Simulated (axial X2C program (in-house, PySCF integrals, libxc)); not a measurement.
**Relativistic diatomic calculation, with input and output: ReN⁺**

- system: ReN⁺, single determinant with M_S = 3/2 and |Λ| = 0.
- method: PBE0, spin-free X2C-1e, Re dyall-cv3z, N dyall-av3z (cores contracted) (axial X2C program (in-house, PySCF integrals, libxc))

### The input
```
{"zs": [75, 7], "q": 1, "bas": ["dyall-cv3z", "dyall-av3z"], "levels": ["PBE0", "HF", "PBE"], "cc": true, "r0": 1.79, "thr": -2.0, "nmax": 90, "npts": 10, "nst": 2, "ntry": 6}
```

The line is the task of a batch: nuclear charges, charge, bases, the levels to run, a first guess of the distance and further settings. This report covers PBE0 without spin-orbit coupling. The log is that of the reference distance 1.621 Å, started from orbitals converged before.

Hardware: 1 thread of Arm Neoverse V1, 24 GiB of memory available, shared host.

Launched within a batch (the task file carries these settings):
```bash
python <driver script> task.json out
```

### Output
```
spin-free X2C-1e  PBE0
basis functions 242  fitting functions 1182  grid points 5072
iter        total energy     max residual
   1     -16748.010115750     3.11e-05
   2     -16748.010115758     3.02e-05
   3     -16748.010115763     2.20e-05
   4     -16748.010115763     3.02e-05
   5     -16748.010115766     3.70e-06
converged
one-electron -23291.30678232  Coulomb 6715.01535981  exact exchange -84.41120461  xc functional -258.69430897  nuclear repulsion 171.38682032
```

### The points of the curve

```csv
R (Å),E (hartree),"dipole (D; origin at the first atom, positive when the second is positive)",highest filled (eV),lowest empty (eV)
1.524,−16747.998591,−1.91,−14.11,−9.97
1.572,−16748.007963,−2.01,−14.20,−9.98
1.621,−16748.010116,−2.07,−14.28,−9.98
1.678,−16748.006026,−2.09,−14.36,−9.94
1.734,−16747.997315,−2.06,−14.41,−9.88
```

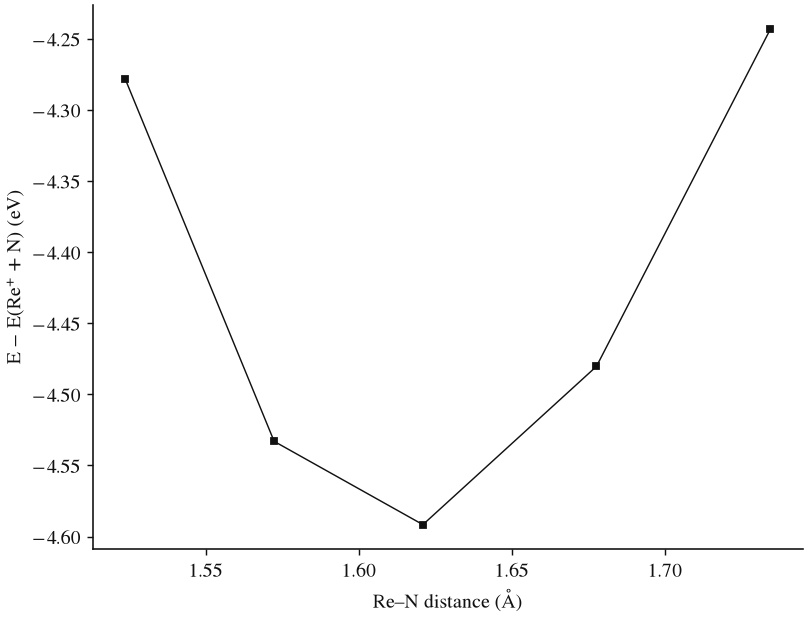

Figure 1. Energy at 5 bond lengths, for one set of occupations held fixed; the line joins the points. A polynomial of degree 3 through 5 points gives rₑ = 1.614 Å, ωₑ = 1146 cm⁻¹ and Bₑ = 0.4970 cm⁻¹. The minimum lies 4.59 eV below Re⁺ + N, each computed as one determinant at the same level.

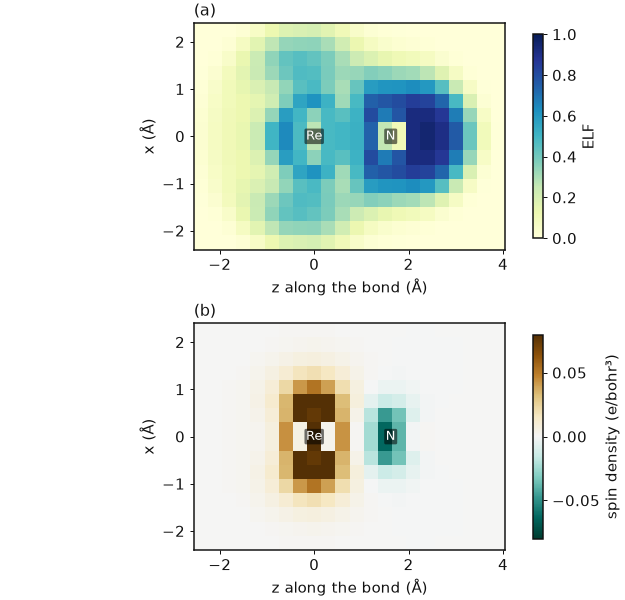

Figure 2. (a) electron localisation function; (b) spin density, in a plane that holds the axis, at 1.62 Å, on points 0.3 Å apart (one half computed, the other mirrored); the structure near the nuclei is finer than these points.

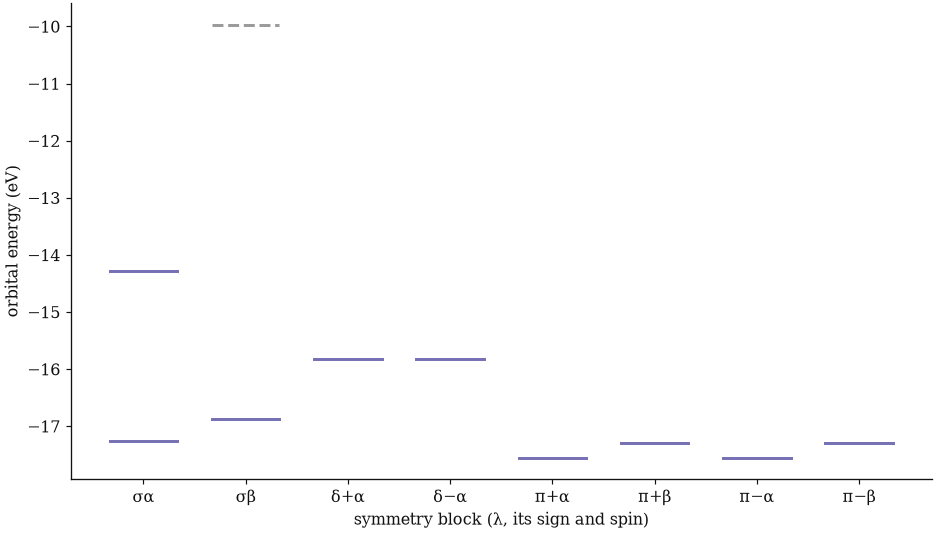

Figure 3. Orbital energies near the frontier at 1.62 Å, filled (solid) and empty (dashed); a label such as π−α means λ = −1 and α spin. The highest filled orbital (σα; 49 % Re s, 28 % N p) lies at −14.28 eV, the lowest empty one (σβ; 53 % Re s, 18 % Re d) at −9.98 eV.

### Summary

- outcome: converged
- bond length rₑ: 1.614 Å
- ωₑ: 1146 cm⁻¹
- energy at the minimum: −16748.01015 hartree
- depth below the fragments: 4.59 eV
- largest ⟨S²⟩ along the curve: 4.09
- wall time: 17 s
- peak memory: 0.76 GiB

### Remarks

To bear in mind: 5 of the 10 points asked for were kept.
